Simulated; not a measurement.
**Wannier-function calculation, with input and output: PtS₂**

The run: Wannier-function calculation of PtS₂ (P-3m1, 3 atoms in the cell). Method and program: maximally localised Wannier functions of r2SCAN bands, plane waves, PAW, no spin polarisation.

The structure was built on a prototype by a generator. The geometry comes from this level: r2scan-rvv10. It belongs to a series of runs on one base structure; here: anion s p. Figures and captions count atoms from 1; the log counts them from 0 in places.

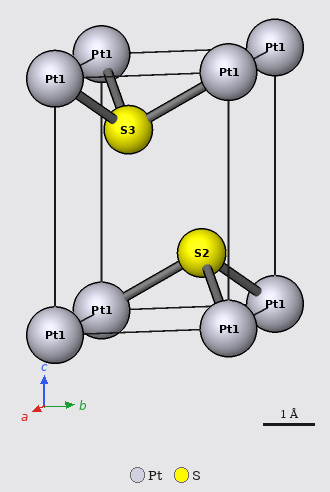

**Figure 1.** The structure as given in the input (ball-and-stick view of the cell of the calculation, seen slightly off an axis; atoms are numbered from 1 in the order of the input). An atom can appear more than once, as a periodic image. Near neighbours in the periodic cell (some may lie outside the picture): Pt has 6 S at 2.39 Å; S has 3 Pt at 2.39 Å.

### Summary

```csv
quantity,value
outcome,converged
space group (tolerance 0.01 Å),P-3m1 (164)
electrons treated,30
free energy,−14349.7462 eV
total spread of the Wannier functions,15.299 Å²
Fermi energy,10.359 eV
gap on the k-point mesh,0.99 eV
hardware,"4 threads of Arm Neoverse V2, 24 GiB of memory available, shared host"
wall time,4.3 s (CPU time 16 s)
peak memory,0.45 GiB
```

### Notes

Spin–orbit coupling is left out, which matters for Pt.

### The input
```yaml
crystal:
  lattice:
    - [3.5526415808, 0.0, 0.0]
    - [-1.7763207904, 3.0766778595, 0.0]
    - [0.0, 0.0, 5.1227110462]
  atoms:
    - { symbol: Pt, position: [0.0, 0.0, 0.0] }
    - { symbol: S, position: [0.3333333333, 0.6666666667, 0.239259977] }
    - { symbol: S, position: [0.6666666667, 0.3333333333, 0.760740023] }
kpoints:
  mp_grid: { grid: [6, 6, 4] }
  band_path:
    path:
      - [[0.0, 0.0, 0.0], [0.5, 4.488268318175e-17, 5.399258509701e-18], [0.3333333333333, 0.3333333333333, 2.281995155701e-18], [0.0, 0.0, 0.0], [1.988100177295e-34, 1.015704107325e-34, 0.5], [0.5, 4.369978098438e-17, 0.5], [0.3333333333333, 0.3333333333333, 0.5], [1.988100177295e-34, 1.015704107325e-34, 0.5]]
      - [[0.5, 4.369978098438e-17, 0.5], [0.5, 4.488268318175e-17, 5.399258509701e-18]]
      - [[0.3333333333333, 0.3333333333333, 0.5], [0.3333333333333, 0.3333333333333, 2.281995155701e-18]]
    npoints: 10
hamiltonian:
  xc: r2scan
scf:
  occupations: { method: fixed }
  n_extra_bands: 6
output:
  forces: false
  stress: false
  eigenvalues: true
  wannier:
    kmesh: [6, 6, 4]
    projections: [{ species: S, l: s, shell: 3 }, { species: S, l: p, shell: 3 }]
    minimise: true
    write_hr: true
    conv_tol: 1.0e-08
    max_iter: 3000
  write_density: true
  write_potential: true
  elf: true
  volumetric_format: npy
```

### File wannier.win
```
! dft wannier90 interface
! projections by site (counted from 0) and shell: 1 3S, 2 3S, 1 3P, 2 3P
! states of the run's bands (counted from 1): 5-6, combinations of 7-17
! their least projectability: 0.7873
num_bands = 8
num_wann  = 8
num_iter  = 2000
conv_tol = 1e-8
conv_window = 5
guiding_centres = true
write_hr = true

begin unit_cell_cart
Ang
       3.5526415807920864                      0.0                      0.0
      -1.7763207903960432       3.0766778595068534                      0.0
                      0.0                      0.0             5.1227110462
end unit_cell_cart

begin atoms_frac
Pt                       0.0                      0.0                      0.0
S         0.3333333333333333       0.6666666666666666              0.239259977
S         0.6666666666666666       0.3333333333333333              0.760740023
end atoms_frac

mp_grid = 6 6 4
```

Run as:
```bash
dft run input.yaml --threads 4 --pin off --max-ram 3686MiB --backend cpu --events-out ev --progress --plain --runs-dir out
```

### The program's output
```
scf.n_extra_bands = 6 over 15 filled bands (N_el = 30.0): the run solves 21 bands
Engine: dft, aarch64-unknown-linux-gnu
Pseudopotentials: kind: paw
Pseudopotential: Pt, paw, valence charge 18, recommended cutoff 500 eV (meta_gga), Pt.paw
Pseudopotential: S, paw, valence charge 6, recommended cutoff 500 eV (meta_gga), S.paw
Functional definition: r2SCAN
  parameter k0 = 0.174
  parameter k1 = 0.065
  parameter a1 = 4.9479
  exchange = r2scan_x(k0 = k0, k1 = k1, a1 = a1)
  correlation = r2scan_c
Crystal: 3 atoms, lattice volume = 55.993 Å³
Basis set: ecut = 500 eV, 1459 PW (Γ), exchange–correlation on 108×108×160 points (64 copies of the dense FFT grid, shifted against one another)
Bands: 21, of which v1, the nominal top of the filled ones, is band 15 counted from 1 (14 counted from 0)
Symmetry: 12 space group operations
Space group: P-3m1 (ITA 164), of the structure as read, at distance tolerance 3.8e-5 Å
k-points: 24 of 144
Non-local potential: Pt, projectors of the file, l = 0: 3, l = 1: 2, l = 2: 2, l = 3: 1
Non-local potential: S, projectors of the file, l = 0: 2, l = 1: 2, l = 2: 2
PAW form: soft (Blöchl's): semilocal exchange-correlation on the pseudo side does not see the compensation charge
PAW frozen core: Pt, regenerated for the run's functional (the file was generated under x = pbe(κ = 0.804, μ = 0.2195149727645171), c = pbe(β = 0.06672455060314922))
PAW frozen core: S, regenerated for the run's functional (the file was generated under x = pbe(κ = 0.804, μ = 0.2195149727645171), c = pbe(β = 0.06672455060314922))
PAW one-centre angular grid: Pt, 590 points (default); XC on 160 Gauss nodes
PAW one-centre angular grid: S, 302 points (default); XC on 160 Gauss nodes
Initial density: superposition of atomic densities (neutral atoms: chi_scale 0, normalization atom), corrected by the library's trained network
Initial wavefunctions: pseudopotential atomic-orbital guess
Functional: x = r2scan, c = r2scan; τ floored in thin density (d = 2e-4 eV/Å³)
SCF iter   1: F=—  HF=-14349.711040 eV  |F-HF|=—  |Δ(HF+E_count)|=         —  Δρ=8.67e-3  dr2=3.85e-2  dr2_τ=8.50e-2  ethr=1.77e-3  ⟨swp⟩=5.0  Hψ=2178  notcnv=0  defer=96
preconditioner: auto → Resta (q_TF=auto, 2.459 Å⁻¹)  ε∞=4.9  [insulator: Δε(μ)=0.888 eV  Ē_g=11.793 eV  n_scr=22 (ndim 8)  ℏωp=23.3 eV  f_vac=0.018  ε∞_Penn≈4.9]
SCF iter   2: F=—  HF=-14349.745109 eV  |F-HF|=—  |Δ(HF+E_count)|=   3.41e-2  Δρ=5.22e-3  dr2=6.29e-3  dr2_τ=2.55e-3  ethr=1.28e-4  ⟨swp⟩=2.5  Hψ=998  notcnv=0  defer=96
SCF iter   3: F=—  HF=-14349.745659 eV  |F-HF|=—  |Δ(HF+E_count)|=   5.50e-4  Δρ=2.92e-3  dr2=1.54e-3  dr2_τ=1.12e-4  ethr=2.10e-5  ⟨swp⟩=2.4  Hψ=572  notcnv=0  defer=96
SCF iter   4: F=—  HF=-14349.746159 eV  |F-HF|=—  |Δ(HF+E_count)|=   5.00e-4  Δρ=2.60e-4  dr2=1.94e-5  dr2_τ=2.52e-6  ethr=5.14e-6  ⟨swp⟩=3.0  Hψ=773  notcnv=0  defer=96
SCF iter   5: F=—  HF=-14349.746172 eV  |F-HF|=—  |Δ(HF+E_count)|=   1.30e-5  Δρ=5.50e-5  dr2=1.80e-6  dr2_τ=1.51e-7  ethr=6.47e-8  ⟨swp⟩=3.0  Hψ=902  notcnv=0  defer=43
SCF iter   6: F=-14349.746173 eV  HF=-14349.746173 eV  |F-HF|=3.41e-8  |Δ(HF+E_count)|=   8.40e-7  Δρ=1.07e-5  dr2=5.33e-8  dr2_τ=3.76e-9  ethr=3.33e-10  ⟨swp⟩=7.1  Hψ=2306  notcnv=0
SCF 1 converged in 6 iterations: F = -14349.746173 eV  dr2 = 5.33e-8
  greatest PAW one-centre occupation: 1.000 electrons in one spin orbital (limit 2), on the Pt atom at site 0 (counted from 0), in its partial waves of l = 0
NSCF: frozen V_eff on 93 k-points
NSCF: frozen V_eff on 27 k-points
the Wannier pass solved 27 of the 144 points of its mesh, and has the states at the others by symmetry: states obtained by the crystal's operations at points that were solved too leave a residual of 3.28e-13 eV (read by the count's bands and the next), within 1.11e-5 eV
NSCF: frozen V_eff on 27 k-points
the Wannier pass solved 27 of the 144 points of its mesh, and has the states at the others by symmetry: states obtained by the crystal's operations at points that were solved too leave a residual of 5.00e-13 eV (read by the count's bands and the next), within 1.11e-5 eV
SCF converged after 6 iterations
Free energy (F): -14349.746173 eV
Harris-Foulkes:  -14349.746173 eV  (|F-HF|=3.41e-8)
Internal energy: -14349.746173 eV  (E = F + TS)
E sigma→0 (E₀):  -14349.746173 eV
Fermi energy:    10.358665 eV
--- Per-component energies (eV) ---
  E_band       = -351.114503
  E_kinetic    = 849.654490
  E_local      = -3113.581763  (includes V_loc(G=0)·N_el)
  E_nonlocal   = 256.732932
  E_hartree    = 1229.480696
  E_xc         = -433.495517
  E_vxc        = -526.541208  (∫ρ·V_xc dr)
  E_paw        = -10697.901727  (= ΣΔE_a)
  E_vpaw       = -306.781460  (= ΣTr[D̂ρ^β])
  E_aug_tail   = 0.000159  (compensation charges beyond the density's cutoff)
  E_vtau       = 30.438319  (kinetic-family band-sum trace: ∫τ·v_τ [+ j·A + Jᵃ·Aᵃ] dr)
  E_ewald      = -2440.184415
  E_core_change = -0.451028  (= ΣΔE_core)
  E_smearing   = -0.000000  (= −TS)
  E_closure    = 0.000000  (closes the sum)
  Σ components = -14349.746173   (vs F -14349.746173, Δ=0.00e0)
--- Band table (eV; the first three rows and the last of 24) ---
  k-point 0: bands = ["-91.1523", "-44.7599", "-44.7599", "-44.6628", "-5.4165", "-2.4936", "3.3213", "3.6553", "3.6553", "6.4414", "6.4414", "8.2775", "9.2772", "9.2772", "10.3587", "12.6584", "12.6584", "15.5654", "16.4068", "18.8459", "18.8459"]
  k-point 1: bands = ["-91.1523", "-44.7599", "-44.7599", "-44.6628", "-5.2564", "-2.8759", "3.6683", "3.6683", "3.9347", "6.4302", "6.4302", "8.1135", "9.1551", "9.1551", "9.7346", "12.9203", "12.9203", "15.8773", "17.2485", "18.7117", "18.7117"]
  k-point 2: bands = ["-91.1523", "-44.7599", "-44.7599", "-44.6628", "-5.0477", "-3.2795", "3.6814", "3.6814", "4.6687", "6.4196", "6.4196", "7.7204", "9.0420", "9.0420", "9.2627", "13.1924", "13.1924", "16.3811", "17.9883", "18.5211", "18.5211"]
  k-point 23: bands = ["-91.1518", "-44.7764", "-44.7764", "-44.6593", "-3.2240", "-3.2240", "3.9520", "3.9520", "4.0639", "5.9880", "5.9880", "6.6162", "6.8525", "8.3823", "8.3823", "12.6373", "12.6373", "17.8081", "18.7885", "18.7885", "18.8129"]
Wannier search: line search 1 of at most 3000: gauge-dependent spread (as the search counts it) 3.9681460 Å², largest recent change 2.8e-1 Å² and fall left 1.4e-3 Å² against conv_tol 1.0e-8 Å², 0 stops escaped
```

### File rho_z.tsv
```
# z_ang	rho[e/angstrom^3]
# format = dft-planar-average/11
# lattice	3.552641581	0.000000000	0.000000000
# lattice	-1.776320790	3.076677860	0.000000000
# lattice	0.000000000	0.000000000	5.122711046
# sites	3
# site	78	0.000000000	0.000000000	0.000000000
# site	16	0.000000000	2.051118573	1.225659727
# site	16	1.776320790	1.025559287	3.897051319
0.000000	1.534062e0
0.128068	1.475517e0
0.256136	1.323315e0
0.384203	1.125216e0
0.512271	9.222701e-1
0.640339	7.447097e-1
0.768407	6.113475e-1
0.896474	5.219594e-1
1.024542	4.596899e-1
1.152610	4.116446e-1
1.280678	3.775212e-1
1.408746	3.550630e-1
1.536813	3.351620e-1
1.664881	3.067792e-1
1.792949	2.650790e-1
1.921017	2.146630e-1
2.049084	1.649596e-1
2.177152	1.239705e-1
2.305220	9.503905e-2
2.433288	7.829531e-2
2.561356	7.280732e-2
2.689423	7.829531e-2
2.817491	9.503905e-2
2.945559	1.239705e-1
3.073627	1.649596e-1
3.201694	2.146630e-1
3.329762	2.650790e-1
3.457830	3.067792e-1
3.585898	3.351620e-1
3.713966	3.550630e-1
3.842033	3.775212e-1
3.970101	4.116446e-1
4.098169	4.596899e-1
4.226237	5.219594e-1
4.354304	6.113475e-1
4.482372	7.447097e-1
4.610440	9.222701e-1
4.738508	1.125216e0
4.866575	1.323315e0
4.994643	1.475517e0
```

### File v_z.tsv
```
# z_ang	v_es[eV]	v_tot[eV]
# format = dft-planar-average/11
# xc	r2scan
# density_cutoff_ev	2000
# datasets	Pt=:simpson_from_first_knot:soft:shift=0	S=:simpson_from_first_knot:soft:shift=0
# lattice	3.552641581	0.000000000	0.000000000
# lattice	-1.776320790	3.076677860	0.000000000
# lattice	0.000000000	0.000000000	5.122711046
# sites	3
# site	78	0.000000000	0.000000000	0.000000000
# site	16	0.000000000	2.051118573	1.225659727
# site	16	1.776320790	1.025559287	3.897051319
0.000000	-4.062674e0	-1.923254e1
0.128068	-3.770553e0	-1.890679e1
0.256136	-2.932108e0	-1.795574e1
0.384203	-1.747553e0	-1.654324e1
0.512271	-5.309842e-1	-1.498418e1
0.640339	5.839584e-1	-1.346868e1
0.768407	1.629447e0	-1.201784e1
0.896474	2.555953e0	-1.070629e1
1.024542	3.239238e0	-9.691781e0
1.152610	3.766201e0	-8.808424e0
1.280678	4.310672e0	-7.813134e0
1.408746	4.979521e0	-6.560309e0
1.536813	5.924106e0	-4.949324e0
1.664881	7.311884e0	-2.936543e0
1.792949	9.146652e0	-4.125419e-1
1.921017	1.110176e1	2.252687e0
2.049084	1.272251e1	4.572030e0
2.177152	1.379245e1	6.337247e0
2.305220	1.442517e1	7.583993e0
2.433288	1.477039e1	8.357293e0
2.561356	1.487914e1	8.601335e0
2.689423	1.477039e1	8.357293e0
2.817491	1.442517e1	7.583993e0
2.945559	1.379245e1	6.337247e0
3.073627	1.272251e1	4.572030e0
3.201694	1.110176e1	2.252687e0
3.329762	9.146652e0	-4.125419e-1
3.457830	7.311884e0	-2.936543e0
3.585898	5.924106e0	-4.949324e0
3.713966	4.979521e0	-6.560309e0
3.842033	4.310672e0	-7.813134e0
3.970101	3.766201e0	-8.808424e0
4.098169	3.239238e0	-9.691781e0
4.226237	2.555953e0	-1.070629e1
4.354304	1.629447e0	-1.201784e1
4.482372	5.839584e-1	-1.346868e1
4.610440	-5.309842e-1	-1.498418e1
4.738508	-1.747553e0	-1.654324e1
4.866575	-2.932108e0	-1.795574e1
4.994643	-3.770553e0	-1.890679e1
```

### File wannier.spreads.toml
```
omega_i_ang2 = 13.461449092245061
omega_d_ang2 = 0.012687480560178469
omega_od_ang2 = 1.8247827688166947
omega_total_ang2 = 15.298919341621934
least_projectability = 0.7872504575644479
b_vectors_match_mmn = true
n_iter = 31
converged = true
rejected_fitted_steps = 0

[[wannier]]
r = [1.7763209653294236, 1.0255592963948976, 3.45446192752249]
spread = 1.8597427953354924

[[wannier]]
r = [0.000000029456252301737445, 2.0511186143788183, 1.6682490958949474]
spread = 1.859742863849391

[[wannier]]
r = [2.236504663905948, 0.7598719892697939, 4.168287470831794]
spread = 1.9299055049310994

[[wannier]]
r = [0.46018386490261426, 2.3168059586769365, 0.9544236945711516]
spread = 1.9299055754199

[[wannier]]
r = [1.7763206741321513, 1.5569339020883668, 4.16828733102826]
spread = 1.9299055870914827

[[wannier]]
r = [0.00000008511172339794336, 1.5197439337081489, 0.9544237802142934]
spread = 1.9299056132499892

[[wannier]]
r = [-0.46018397985415205, 2.3168057833601354, 0.9544237508248576]
spread = 1.9299056185794337

[[wannier]]
r = [1.3161368467861774, 0.7598719565229838, 4.168287134974356]
spread = 1.929905783165136

[[curvature_check]]
after_line_search = 16
omega_tilde_before_ang2 = 2.2654331625326827
krylov_steps = 42
lowest_ritz_value_ang2 = -0.9517307403819438
residual_ang2 = 1.3428235284326247e-18
settled = true
first_negative_step = 3
curvature_along_ang2 = -0.9503470215749044
angle_rad = 0.6965681374832459
omega_tilde_after_ang2 = 2.035605434282819
outcome = "escaped"

[[curvature_check]]
after_line_search = 31
omega_tilde_before_ang2 = 1.837470249376873
krylov_steps = 33
lowest_ritz_value_ang2 = 0.4099996582952838
residual_ang2 = 5.506459093153104e-9
settled = true
outcome = "no-negative-curvature"
```

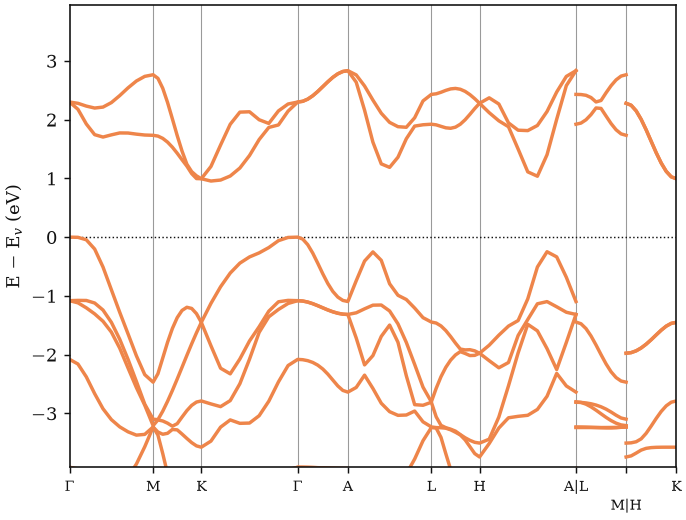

**Figure 2.** Band structure along Γ–M–K–Γ–A–L–H–A|L–M|H–K, with energies from the valence-band top. There is a gap of 0.96 eV on this path, indirect, from Γ to between K and Γ.

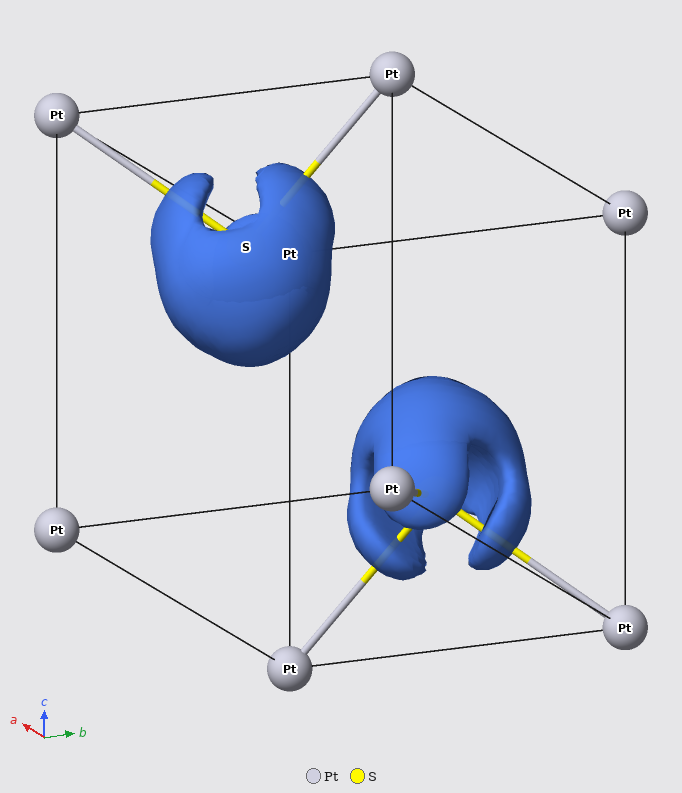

**Figure 3.** Isosurface of the ELF at 0.8 (blue), seen at an oblique angle. Core shells and regions of very low density are left out. Sticks mark near contacts. The outline is the cell set on symmetry axes. Values along the shortest contacts: Pt–S (2.39 Å): the ELF is about 0.50 at the midpoint. The fields are those of the smooth PAW valence density.

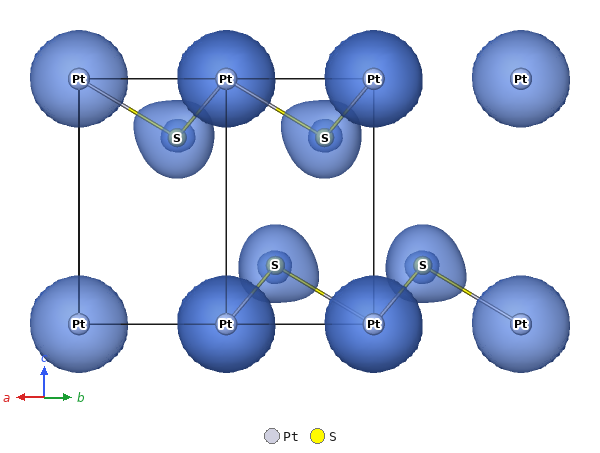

**Figure 4.** Isosurface of the valence pseudo-density at 0.8 e/Å³ (blue), seen along [110]. Sticks mark near contacts. The outline is the cell set on symmetry axes. At this value the density breaks into separate islands; it holds about 60 % of the electrons treated as valence (semicore included). It is pinched off along the Pt–S (2.39 Å) contacts. On the grid the lowest density along these lines, outside the cores, is 0.67 e/Å³ (Pt–S, 2.39 Å).

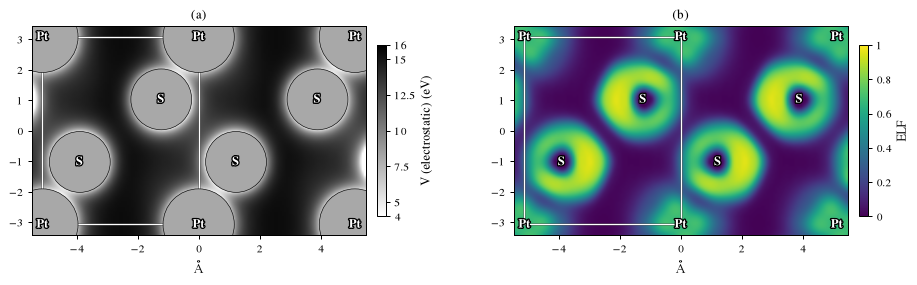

**Figure 5.** (a) electrostatic potential energy of an electron; (b) ELF on the (110) plane of the conventional cell. Grey discs, where drawn, cover atomic cores. Pt–S (2.39 Å): the ELF is about 0.50 at the midpoint. The strong features right at Pt lie inside the PAW spheres (semicore, d or f shells) and say nothing about bonding. Outside the cores the potential energy rises away from the atoms and is highest about 2.2 Å from the nearest atoms; outside the discs it spans about 11 eV, and its zero is arbitrary.
